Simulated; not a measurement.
Run report: C$_{3}$H$_{8}$Cl$_{3}$HfN (charge +1), single-point calculation

The run: single-point calculation of C$_{3}$H$_{8}$Cl$_{3}$HfN, charge +1, multiplicity 2. Method and program: UKS B3LYP-D3-d4/ANO-RCC-VTZP.

The geometry comes from this level: PBE0-D4/def2-TZVP.

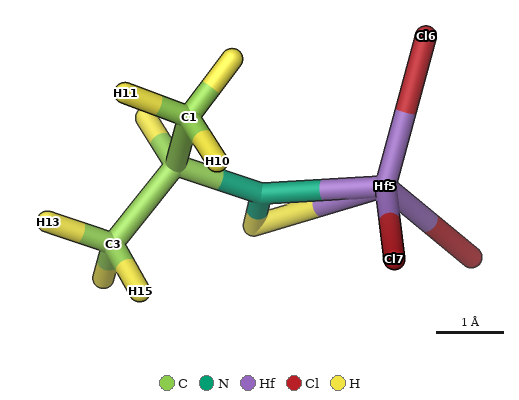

**Figure 1.** The structure (stick view, seen at a tilt; atoms are numbered from 1 in the order of the input). Sticks mark near contacts. Bond lengths as drawn: Cl–Hf 2.34 to 2.35 Å, C–C 1.52 Å, C–H 1.09 to 1.10 Å, C–N 1.46 Å, Hf–N 1.99 Å, H–Hf 2.60 Å and H–N 1.02 Å.

The input:
```yaml
crystal:
  periodic: [false, false, false]
  atoms:
    - {symbol: C, position_ang: [0.869501, 1.143182, 0.446965]}
    - {symbol: C, position_ang: [0.528461, -0.315060, 0.695394]}
    - {symbol: C, position_ang: [1.572717, -1.240125, 0.091106]}
    - {symbol: N, position_ang: [-0.797206, -0.611797, 0.162770]}
    - {symbol: Hf, position_ang: [-2.140143, 0.461489, -0.843353]}
    - {symbol: Cl, position_ang: [-2.834315, 2.280041, 0.470206]}
    - {symbol: Cl, position_ang: [-1.179919, 1.245631, -2.838017]}
    - {symbol: Cl, position_ang: [-3.893419, -1.027229, -1.256729]}
    - {symbol: H, position_ang: [0.135084, 1.809591, 0.907782]}
    - {symbol: H, position_ang: [0.916342, 1.353915, -0.626641]}
    - {symbol: H, position_ang: [1.845278, 1.386455, 0.870651]}
    - {symbol: H, position_ang: [0.507308, -0.477751, 1.782021]}
    - {symbol: H, position_ang: [2.557540, -1.046862, 0.523500]}
    - {symbol: H, position_ang: [1.325363, -2.288687, 0.275783]}
    - {symbol: H, position_ang: [1.632425, -1.089489, -0.989870]}
    - {symbol: H, position_ang: [-1.045017, -1.583312, 0.328441]}
basis:
  gaussian: {orbitals: ANO-RCC-VTZP, fitting: {mean_field: def2-universal-jkfit}}
total_charge: 1
magnetization: {spin_polarized: true, initial_magnetization: 1}
hamiltonian: {xc: {name: B3LYP-D3}, dispersion: d4}
output: {forces: true}
```

Hardware: 5 CPU threads, shared host.

Launch command:
```bash
dft run in.yaml --threads 5 --pin off --events-out ev --progress --plain --max-ram 66560MiB --backend cuda --devices 0, --max-vram 37GiB
```

What the program printed:
```
Error: YAML parse error: error: line 24 column 19: hamiltonian.xc: no functional is named "B3LYP-D3"; the names, which are not case-sensitive, are SVWN5, SPW92, PBE, PBE0, PBEsol, revPBE, revPBE0, RPBE, rPW86-PBE, HSE06, wPBEh, LC-wPBE, HISS, HF, BLYP, B3LYP, B3LYP5, BHLYP, CAM-B3LYP, r2SCAN, r2SCANh, r2SCAN0, r2SCAN50, B97, wB97, wB97X, wB97X-V, B97M-V, wB97M-V, B2PLYP, B2GP-PLYP, PBE0-DH, PBE-QIDH
  --> <input>:24:19
   |
22 | total_charge: 1
23 | magnetization: {spin_polarized: true, initial_magnetization: 1}
24 | hamiltonian: {xc: {name: B3LYP-D3}, dispersion: d4}
   |                   ^ hamiltonian.xc: no functional is named "B3LYP-D3"; the names, which are not case-sensitive, are SVWN5, SPW92, PBE, PBE0, PBEsol, revPBE, revPBE0, RPBE, rPW86-PBE, HSE06, wPBEh, LC-wPBE, HISS, HF, BLYP, B3LYP, B3LYP5, BHLYP, CAM-B3LYP, r2SCAN, r2SCANh, r2SCAN0, r2SCAN50, B97, wB97, wB97X, wB97X-V, B97M-V, wB97M-V, B2PLYP, B2GP-PLYP, PBE0-DH, PBE-QIDH
25 | output: {forces: true}
   |
```

What the run reported:

```csv
quantity,value
outcome,refused by the program
```

What went wrong:

A setting was made wrong on purpose: method. The program refused the input: “YAML parse error: error: line 24 column 19: hamiltonian.xc: no functional is named "B3LYP-D3" …”

Time and hardware: the run behind this (16 atoms in its input) lasted 0.05 s of wall time on one NVIDIA H100 GPU, with 5 threads of AMD EPYC 7R13. The machine and GPU were shared with other jobs. The program was a development build.
